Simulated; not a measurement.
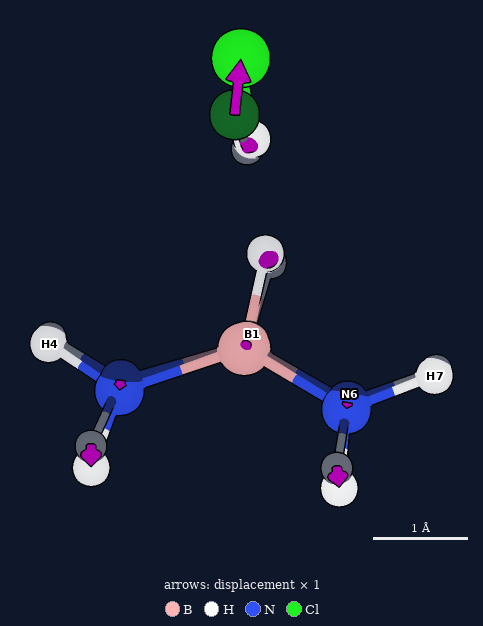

This is a relaxation of BN$_{2}$H$_{6}$Cl. The starting structure is drawn faded, the final one solid; purple arrows show the displacements, at their true length. The two geometries are superimposed by the best rigid fit.

A ball-and-stick model, seen at a tilt.

The run was meant to prepare an end point of a later path (reaction) calculation, from a guessed geometry; whether the relaxed structure still is that end point isn't judged here.

These are results of RKS B3LYP-D4/def2-SVP, not measurements.

Input file:
```yaml
crystal:
  periodic: [false, false, false]
  atoms:
    - { symbol: B, position_ang: [-0.032424, -0.230334, -0.160647] }
    - { symbol: H, position_ang: [-0.051331, -0.678667, 0.954908] }
    - { symbol: "N", position_ang: [1.226495, -0.005552, -0.758873] }
    - { symbol: H, position_ang: [2.096738, -0.146502, -0.26548] }
    - { symbol: H, position_ang: [1.349889, 0.387481, -1.683892] }
    - { symbol: "N", position_ang: [-1.265828, -0.059959, -0.822047] }
    - { symbol: H, position_ang: [-2.150964, -0.18117, -0.349606] }
    - { symbol: H, position_ang: [-1.354263, 0.346035, -1.745584] }
    - { symbol: Cl, position_ang: [-0.167015, 2.39517, 1.436455] }
    - { symbol: H, position_ang: [-0.037096, 1.074496, 1.564468] }
basis:
  gaussian: { orbitals: def2-SVP }
hamiltonian:
  xc: b3lyp
  dispersion: d4
relax:
  f_tol: 0.03
  max_steps: 50
```

Run as
```bash
dft run input.yaml --threads 2 --pin off --max-ram 3072MiB --backend cpu --events-out ev --progress --plain --runs-dir out
```

**Atoms of which element are displaced furthest, and by how much?**

Chlorine: up to 0.63 Å, against 0.29 Å for hydrogen.

**What did the optimiser do to the structure, and how much energy did it gain?**

After 8 accepted moves (11 points after the start) the energy has fallen by 11.6 kJ/mol. Largest force component: 1 eV/Å at the start, 0.022 eV/Å at the end. The line search rejected the trial steps at points 3, 6, 10 of the run, counted from 0. The forces were under the threshold at step 8 (counted from 0), but the run went on from there. The largest move after the best rigid fit is that of Cl9, 0.63 Å. By element the largest moves are Cl 0.63 Å, H 0.29 Å, N 0.11 Å, B 0.08 Å. Some distances before and after: Cl9–H10 1.333 → 1.300 Å, B1–H2 1.202 → 1.218 Å. The run took 28 s on 2 threads of Arm Neoverse V1, with other jobs on the host, peak memory 0.18 GiB.
